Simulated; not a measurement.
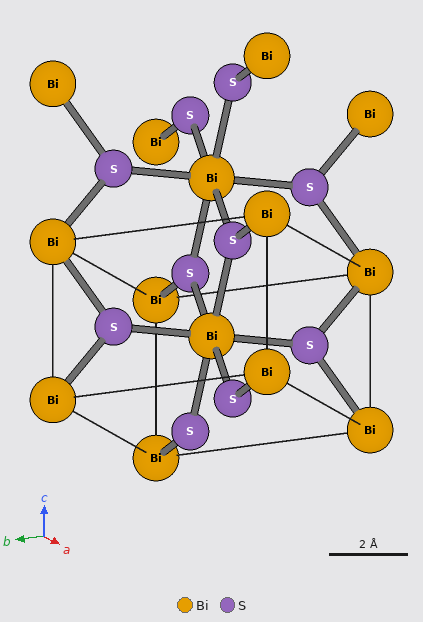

Figure 1. The structure as given in the input (ball-and-stick view of the cell of the calculation, repeated 1 × 1 × 2, seen at an oblique angle). Near neighbours in the crystal (not all of them lie inside the picture): Bi has 6 S at 2.69 to 2.70 Å; S has 3 Bi at 2.69 to 2.70 Å.

**Geometry relaxation, with input and output: BiS₂ (part 1 of 2)**

The run: geometry relaxation of BiS₂ (P4₂/mnm, 6 atoms in the cell). Method and program: DFT, r2SCAN+rVV10, plane waves, PAW, no spin polarisation.

The structure was built on a prototype by a generator. The geometry comes from this level: PBEsol.

### Input file
```yaml
crystal:
  lattice:
    - [6.1621597714, 0.0, 0.0]
    - [0.0, 6.1621597714, 0.0]
    - [0.0, 0.0, 4.2582055989]
  atoms:
    - { symbol: Bi, position: [0.5, 0.5, 0.5] }
    - { symbol: Bi, position: [0.0, 0.0, 0.0] }
    - { symbol: S, position: [0.6909852214, 0.6909852214, 0.0] }
    - { symbol: S, position: [0.8090147786, 0.1909852214, 0.5] }
    - { symbol: S, position: [0.3090147786, 0.3090147786, 0.0] }
    - { symbol: S, position: [0.1909852214, 0.8090147786, 0.5] }
kpoints:
  mp_grid: { grid: [4, 4, 6] }
hamiltonian:
  xc: r2scan
  dispersion: rvv10
scf:
  occupations: { method: fermi_dirac, width: 0.03 }
relax:
  f_tol: 0.01
  cell: {}
  max_steps: 120
output:
  write_density: true
  write_potential: true
  elf: true
  volumetric_format: npy
```

Command:
```bash
dft run input.yaml --threads 2 --pin off --max-ram 2211MiB --backend cpu --events-out ev --progress --plain --runs-dir out
```

### Log
```
Engine: dft, aarch64-unknown-linux-gnu
Pseudopotentials: kind: paw
Pseudopotential: Bi, paw, valence charge 15, recommended cutoff 500 eV (meta_gga), Bi.paw
Pseudopotential: S, paw, valence charge 6, recommended cutoff 500 eV (meta_gga), S.paw
Functional definition: r2SCAN+rVV10
  parameter k0 = 0.174
  parameter k1 = 0.065
  parameter a1 = 4.9479
  exchange = r2scan_x(k0 = k0, k1 = k1, a1 = a1)
  correlation = r2scan_c + rvv10(11.95, 0.0093)
Crystal: 6 atoms, lattice volume = 161.693 Å³
Basis set: ecut = 500 eV, 4111 PW (Γ), exchange–correlation on 216×216×144 points (64 copies of the dense FFT grid, shifted against one another)
Bands: 33, of which v1, the nominal top of the filled ones, is band 27 counted from 1 (26 counted from 0)
Symmetry: 16 space group operations
Space group: P42/mnm (ITA 136), of the structure as read, at distance tolerance 5.4e-5 Å
k-points: 24 of 96
Non-local potential: Bi, projectors of the file, l = 0: 2, l = 1: 2, l = 2: 2, l = 3: 2
Non-local potential: S, projectors of the file, l = 0: 2, l = 1: 2, l = 2: 2
PAW form: soft (Blöchl's): semilocal exchange-correlation on the pseudo side does not see the compensation charge
rVV10 density: all electrons in the spheres
PAW frozen core: Bi, regenerated for the run's functional (the file was generated under x = pbe(κ = 0.804, μ = 0.2195149727645171), c = pbe(β = 0.06672455060314922))
PAW frozen core: S, regenerated for the run's functional (the file was generated under x = pbe(κ = 0.804, μ = 0.2195149727645171), c = pbe(β = 0.06672455060314922))
PAW one-centre angular grid: Bi, 590 points (default); XC on 160 Gauss nodes
PAW one-centre angular grid: S, 302 points (default); XC on 160 Gauss nodes
Initial density: superposition of atomic densities (neutral atoms: chi_scale 0, normalization atom), corrected by the library's trained network
Initial wavefunctions: pseudopotential atomic-orbital guess
Functional: x = r2scan, c = r2scan + rvv10(b = 11.95, C = 0.0093); τ floored in thin density (d = 2e-4 eV/Å³)
SCF iter   1: F=—  HF=-28436.357926 eV  |F-HF|=—  |Δ(HF+E_count)|=         —  Δρ=6.31e-3  dr2=5.67e-2  dr2_τ=1.69e-2  ethr=1.77e-3  ⟨swp⟩=7.0  Hψ=3481  notcnv=0
preconditioner: auto → LDOS  [metal: Δε(μ)=0.057 eV  Ē_g=9.147 eV  σ=0.030 eV  W_gap=0.42  n_scr=30 (ndim 8)  ℏωp=17.0 eV  f_vac=0.028  D(μ)=2.62/eV (n_scr^D=10)  β→1.0]
SCF iter   2: F=—  HF=-28436.378337 eV  |F-HF|=—  |Δ(HF+E_count)|=   2.04e-2  Δρ=1.77e-3  dr2=5.02e-3  dr2_τ=3.49e-4  ethr=1.05e-4  ⟨swp⟩=2.4  Hψ=1520  notcnv=0  defer=26
SCF iter   3: F=—  HF=-28436.377922 eV  |F-HF|=—  |Δ(HF+E_count)|=   4.15e-4  Δρ=3.68e-4  dr2=2.21e-4  dr2_τ=2.59e-5  ethr=9.29e-6  ⟨swp⟩=2.2  Hψ=1497  notcnv=0  defer=26
SCF iter   4: F=—  HF=-28436.377911 eV  |F-HF|=—  |Δ(HF+E_count)|=   1.12e-5  Δρ=7.08e-5  dr2=1.19e-5  dr2_τ=4.56e-7  ethr=4.09e-7  ⟨swp⟩=2.0  Hψ=1356  notcnv=0  defer=26
SCF iter   5: F=—  HF=-28436.377931 eV  |F-HF|=—  |Δ(HF+E_count)|=   1.98e-5  Δρ=1.60e-5  dr2=5.70e-7  dr2_τ=3.40e-8  ethr=2.20e-8  ⟨swp⟩=2.5  Hψ=1332  notcnv=0  defer=26
SCF iter   6: F=-28436.377931 eV  HF=-28436.377931 eV  |F-HF|=2.36e-8  |Δ(HF+E_count)|=   1.18e-7  Δρ=4.62e-6  dr2=3.02e-8  dr2_τ=2.21e-9  ethr=1.85e-10  ⟨swp⟩=10.1  Hψ=5958  notcnv=0
SCF 1 converged in 6 iterations: F = -28436.377931 eV  dr2 = 3.02e-8
  greatest PAW one-centre occupation: 0.989 electrons in one spin orbital (limit 2), on the Bi atom at site 0 (counted from 0), in its partial waves of l = 2
relax step   1: F+E_penalty+E_count = -28436.37793111 eV  Δ(F+E_penalty+E_count) = +0.000e0 eV  max|allowed force component| = 2.307e-2 eV/Å  Δτ_max = 0.0000 Å  P = +0.203 GPa  Ω = 161.693 Å³  (6 SCF iters, dr2 threshold 1.00e-7 eV, accepted)
Crystal: 6 atoms, lattice volume = 162.704 Å³
Basis set: ecut = 500 eV, 4159 PW (Γ), exchange–correlation on 216×216×144 points (64 copies of the dense FFT grid, shifted against one another)
rVV10 density: all electrons in the spheres
Initial density: handed on by an earlier stage of this run
Initial wavefunctions: those handed on with the density
iter 1 solved again at ethr=9.43e-7 eV; its pass at ethr=3.10e-3 eV (dr2=5.09e-4 eV) is discarded
SCF iter   1: F=—  HF=-28436.375453 eV  |F-HF|=—  |Δ(HF+E_count)|=         —  Δρ=5.19e-4  dr2=4.27e-4  dr2_τ=2.03e-3  ethr=9.43e-7  ⟨swp⟩=3.0  Hψ=4597  notcnv=0
preconditioner: auto → LDOS  [insulator: Δε(μ)=0.091 eV  Ē_g=9.103 eV  σ=0.030 eV  W_gap=0.61  n_scr=30 (ndim 8)  ℏωp=17.0 eV  f_vac=0.027  D(μ)=2.10/eV (n_scr^D=10)  ε∞_Penn≈4.5  β→1.0]
SCF iter   2: F=—  HF=-28436.378054 eV  |F-HF|=—  |Δ(HF+E_count)|=   2.60e-3  Δρ=2.45e-4  dr2=1.76e-4  dr2_τ=4.00e-6  ethr=7.92e-7  ⟨swp⟩=2.1  Hψ=1420  notcnv=0
SCF iter   3: F=—  HF=-28436.378008 eV  |F-HF|=—  |Δ(HF+E_count)|=   4.66e-5  Δρ=6.30e-5  dr2=7.58e-6  dr2_τ=3.70e-7  ethr=3.27e-7  ⟨swp⟩=2.0  Hψ=1124  notcnv=0
SCF iter   4: F=—  HF=-28436.378027 eV  |F-HF|=—  |Δ(HF+E_count)|=   1.91e-5  Δρ=2.28e-5  dr2=1.30e-6  dr2_τ=7.35e-8  ethr=1.40e-8  ⟨swp⟩=2.0  Hψ=1194  notcnv=0
SCF iter   5: F=-28436.378026 eV  HF=-28436.378026 eV  |F-HF|=6.73e-10  |Δ(HF+E_count)|=   3.92e-7  Δρ=3.27e-6  dr2=1.08e-8  dr2_τ=1.50e-9  ethr=1.94e-10  ⟨swp⟩=8.0  Hψ=6058  notcnv=0
SCF 2 converged in 5 iterations: F = -28436.378026 eV  dr2 = 1.08e-8
relax step   2: F+E_penalty+E_count = -28436.37802627 eV  Δ(F+E_penalty+E_count) = -9.516e-5 eV  max|allowed force component| = 3.270e-2 eV/Å  Δτ_max = 0.0098 Å  P = -0.164 GPa  Ω = 162.704 Å³  energy of the carried Pulay correction = -1.434e-4 eV  (5 SCF iters, dr2 threshold 1.05e-7 eV, accepted)
Crystal: 6 atoms, lattice volume = 162.296 Å³
Basis set: ecut = 500 eV, 4127 PW (Γ), exchange–correlation on 216×216×144 points (64 copies of the dense FFT grid, shifted against one another)
rVV10 density: all electrons in the spheres
iter 1 solved again at ethr=1.86e-7 eV; its pass at ethr=3.10e-3 eV (dr2=1.00e-4 eV) is discarded
SCF iter   1: F=—  HF=-28436.378324 eV  |F-HF|=—  |Δ(HF+E_count)|=         —  Δρ=2.31e-4  dr2=9.46e-5  dr2_τ=3.22e-4  ethr=1.86e-7  ⟨swp⟩=2.7  Hψ=4171  notcnv=0
preconditioner: auto → LDOS  [insulator: Δε(μ)=0.093 eV  Ē_g=9.120 eV  σ=0.030 eV  W_gap=0.63  n_scr=30 (ndim 8)  ℏωp=17.0 eV  f_vac=0.026  D(μ)=2.16/eV (n_scr^D=10)  ε∞_Penn≈4.5  β→1.0]
SCF iter   2: F=—  HF=-28436.378675 eV  |F-HF|=—  |Δ(HF+E_count)|=   3.51e-4  Δρ=1.17e-4  dr2=4.13e-5  dr2_τ=9.02e-7  ethr=1.75e-7  ⟨swp⟩=2.9  Hψ=1523  notcnv=0
SCF iter   3: F=—  HF=-28436.378663 eV  |F-HF|=—  |Δ(HF+E_count)|=   1.22e-5  Δρ=2.93e-5  dr2=1.72e-6  dr2_τ=5.05e-8  ethr=7.64e-8  ⟨swp⟩=2.0  Hψ=1122  notcnv=0
SCF iter   4: F=-28436.378663 eV  HF=-28436.378663 eV  |F-HF|=1.38e-7  |Δ(HF+E_count)|=   1.33e-7  Δρ=9.08e-6  dr2=1.96e-7  dr2_τ=1.76e-8  ethr=5.05e-10  ⟨swp⟩=10.6  Hψ=6475  notcnv=0
SCF 3 converged in 4 iterations: F = -28436.378663 eV  dr2 = 1.96e-7
  Residual-converged pass: ⟨swp⟩=1.2  Hψ=895  notcnv=0  max |occ|·‖R‖ = 7.0e-9 eV (tolerance 1.0e-8 eV)  dr2=1.96e-7  dr2_τ=1.76e-8  dr2_onsite=4.40e-9  max |Δocc| = 4.7e-10
  greatest PAW one-centre occupation: 0.989 electrons in one spin orbital (limit 2), on the Bi atom at site 1 (counted from 0), in its partial waves of l = 2
relax step   3: F+E_penalty+E_count = -28436.37866298 eV  Δ(F+E_penalty+E_count) = -6.367e-4 eV  max|allowed force component| = 4.654e-3 eV/Å  Δτ_max = 0.0039 Å  P = +0.002 GPa  Ω = 162.296 Å³  energy of the carried Pulay correction = -8.556e-5 eV  (4 SCF iters, dr2 threshold 2.73e-7 eV, accepted)
Crystal: 6 atoms, lattice volume = 162.317 Å³
rVV10 density: all electrons in the spheres
iter 1 solved again at ethr=5.20e-9 eV; its pass at ethr=3.10e-3 eV (dr2=2.81e-6 eV) is discarded
SCF iter   1: F=—  HF=-28436.378678 eV  |F-HF|=—  |Δ(HF+E_count)|=         —  Δρ=4.33e-5  dr2=2.41e-6  dr2_τ=9.50e-6  ethr=5.20e-9  ⟨swp⟩=3.0  Hψ=4806  notcnv=0
preconditioner: auto → LDOS  [insulator: Δε(μ)=0.092 eV  Ē_g=9.120 eV  σ=0.030 eV  W_gap=0.63  n_scr=30 (ndim 8)  ℏωp=17.0 eV  f_vac=0.026  D(μ)=2.15/eV (n_scr^D=10)  ε∞_Penn≈4.5  β→1.0]
SCF iter   2: F=—  HF=-28436.378697 eV  |F-HF|=—  |Δ(HF+E_count)|=   1.88e-5  Δρ=1.92e-5  dr2=1.04e-6  dr2_τ=2.03e-8  ethr=4.45e-9  ⟨swp⟩=2.5  Hψ=1444  notcnv=0
SCF iter   3: F=—  HF=-28436.378697 eV  |F-HF|=—  |Δ(HF+E_count)|=   2.07e-7  Δρ=6.02e-6  dr2=5.22e-8  dr2_τ=2.23e-9  ethr=1.92e-9  ⟨swp⟩=2.0  Hψ=1128  notcnv=0
SCF iter   4: F=-28436.378697 eV  HF=-28436.378697 eV  |F-HF|=1.91e-9  |Δ(HF+E_count)|=   2.92e-8  Δρ=1.59e-6  dr2=4.48e-9  dr2_τ=3.51e-10  ethr=1.24e-11  ⟨swp⟩=7.0  Hψ=5649  notcnv=0
SCF 4 converged in 4 iterations: F = -28436.378697 eV  dr2 = 4.48e-9
relax step   4: F+E_penalty+E_count = -28436.37869654 eV  Δ(F+E_penalty+E_count) = -3.356e-5 eV  max|allowed force component| = 1.114e-3 eV/Å  Δτ_max = 0.0001 Å  P = +0.006 GPa  Ω = 162.317 Å³  energy of the carried Pulay correction = -8.861e-5 eV  (4 SCF iters, dr2 threshold 6.68e-9 eV, accepted)
rVV10 density: all electrons in the spheres
Initial wavefunctions: pseudopotential atomic-orbital guess (no wavefunctions were taken with the density)
iter 1 solved again at ethr=5.49e-8 eV; its pass at ethr=3.10e-3 eV (dr2=2.97e-5 eV) is discarded
SCF iter   1: F=—  HF=-28436.378780 eV  |F-HF|=—  |Δ(HF+E_count)|=         —  Δρ=1.40e-5  dr2=1.24e-8  dr2_τ=2.26e-8  ethr=5.49e-8  ⟨swp⟩=4.0  Hψ=6262  notcnv=0
SCF iter   2: F=—  HF=-28436.378773 eV  |F-HF|=—  |Δ(HF+E_count)|=   6.82e-6  Δρ=1.15e-6  dr2=3.66e-9  dr2_τ=1.45e-10  ethr=2.30e-11  ⟨swp⟩=3.5  Hψ=1712  notcnv=0
SCF iter   3: F=—  HF=-28436.378773 eV  |F-HF|=—  |Δ(HF+E_count)|=   1.44e-9  Δρ=5.25e-7  dr2=2.34e-10  dr2_τ=1.55e-10  ethr=6.78e-12  ⟨swp⟩=2.0  Hψ=1140  notcnv=0
SCF iter   4: F=-28436.378773 eV  HF=-28436.378773 eV  |F-HF|=1.46e-11  |Δ(HF+E_count)|=  3.09e-10  Δρ=8.08e-8  dr2=7.15e-12  dr2_τ=3.25e-12  ethr=1.00e-12  ⟨swp⟩=8.0  Hψ=4386  notcnv=0
SCF 5 converged in 4 iterations: F = -28436.378773 eV  dr2 = 7.15e-12
relax step   5: F+E_penalty+E_count = -28436.37877320 eV  Δ(F+E_penalty+E_count) = -7.666e-5 eV  max|allowed force component| = 1.125e-3 eV/Å  Δτ_max = 0.0000 Å  P = +0.007 GPa  Ω = 162.317 Å³  stress off target by 1.84e-2 GPa  SCF on the basis re-selected at this cell (its energy is not comparable with the rows above)  (4 SCF iters)
```

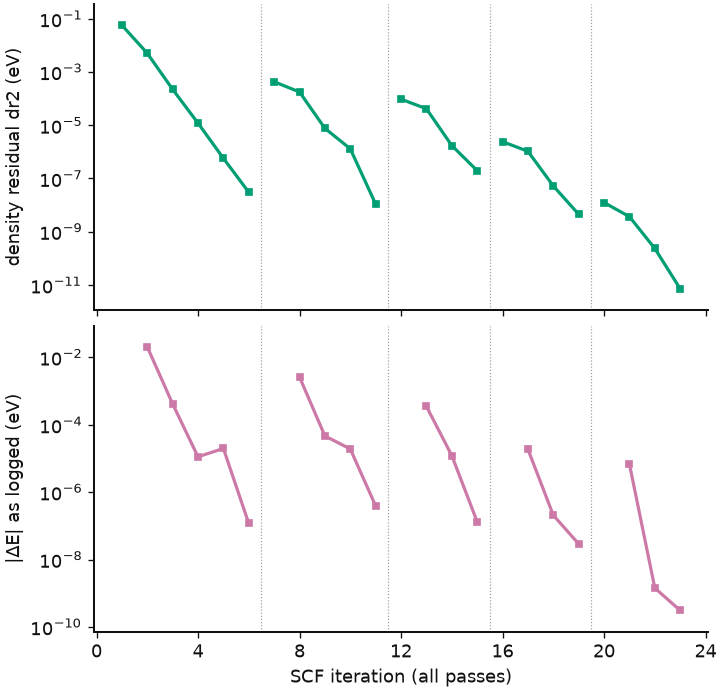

Figure 2. Convergence of the self-consistent field: density residual dr2 and size of the energy change against the SCF iteration. The dotted lines part the SCF passes of the relaxation: geometry steps, rejected trials and re-solves on a re-selected basis. The 5 passes take 4 to 6 iterations each, 23 in all.

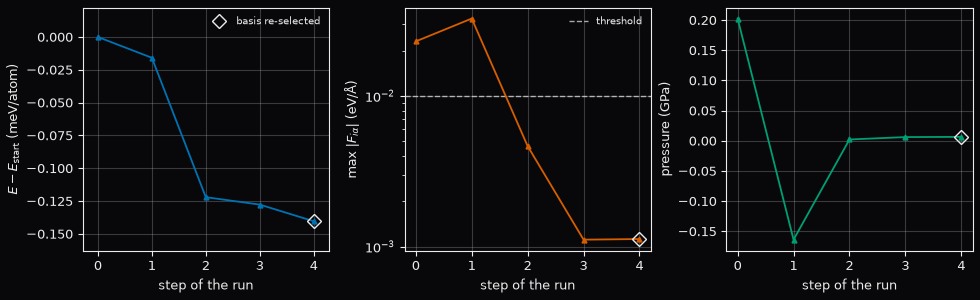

Figure 3. Progress of the relaxation, step by step (the first geometry is step 0 here and step 1 in the log). After 3 geometry steps the energy has fallen by 0.1 meV per atom. The largest force component goes from 0.023 to 0.0011 eV/Å. Pressure: 0.20 GPa at the start and 0.01 GPa at the end. The largest moves relative to the cell, 0.006 Å, are those of S3, S4, S5 and S6. Bi stays in place. Cell: a = b 6.162 → 6.180 Å (+0.3 %), c 4.258 → 4.249 Å (−0.2 %). Volume +0.4 %. The space group stays P4_2/mnm (No. 136). A last SCF at the same geometry on a re-selected plane-wave basis shifts the energy by next to nothing (0.0 meV per atom). (Atoms are counted from 1 in the order of the input.)

```
basis re-selected at this cell: Δ(F+E_penalty+E_count) = -7.666e-5 eV, ΔP = +0.000 GPa vs the last step (what re-selecting the basis moved, of the pressure what is left beyond the Pulay correction that the steps carried, after the strain that the cell walked since its last selection, with what the two solves' SCF thresholds leave and, on support functions, any second-order correction that the steps lacked; it is no measure of the basis error at this ecutwfc). This SCF's stress stands 1.84e-2 GPa from its target on what of the cell is left free (relax.cell.stress_tol is 5.00e-2 GPa) and its largest allowed force component is 1.12e-3 eV/Å (relax.f_tol is 1.00e-2 eV/Å): within both
SCF converged after 4 iterations
Free energy (F): -28436.378773 eV
Harris-Foulkes:  -28436.378773 eV  (|F-HF|=1.46e-11)
Internal energy: -28436.371295 eV  (E = F + TS)
E sigma→0 (E₀):  -28436.375034 eV
Entropy (-TS):   -0.007478 eV (-1.246 meV/atom)
Fermi energy:    5.553386 eV
--- Per-component energies (eV) ---
  E_band       = -352.743104
  E_kinetic    = 1021.353719
  E_local      = -4146.886025  (includes V_loc(G=0)·N_el)
  E_nonlocal   = 1244.338361
  E_hartree    = 1394.905370
  E_xc         = -635.399069
  E_vxc        = -683.690939  (∫ρ·V_xc dr)
  E_paw        = -23818.292484  (= ΣΔE_a)
  E_vpaw       = -616.605699  (= ΣTr[D̂ρ^β])
  E_aug_tail   = -0.000302  (compensation charges beyond the density's cutoff)
  E_vtau       = 38.937021  (kinetic-family band-sum trace: ∫τ·v_τ [+ j·A + Jᵃ·Aᵃ] dr)
  E_ewald      = -3497.702892
  E_core_change = 1.312027  (= ΣΔE_core)
  E_smearing   = -0.007478  (= −TS)
  E_closure    = -0.000000  (closes the sum)
  Σ components = -28436.378773   (vs F -28436.378773, Δ=0.00e0)
```

Time and hardware: the r2SCAN+rVV10 relaxation behind this (6 atoms in its input) took 65 s (wall time) on 2 threads of Arm Neoverse V1, with a peak memory of 0.98 GiB. The host was shared, so the time is rough. The program was a development build.
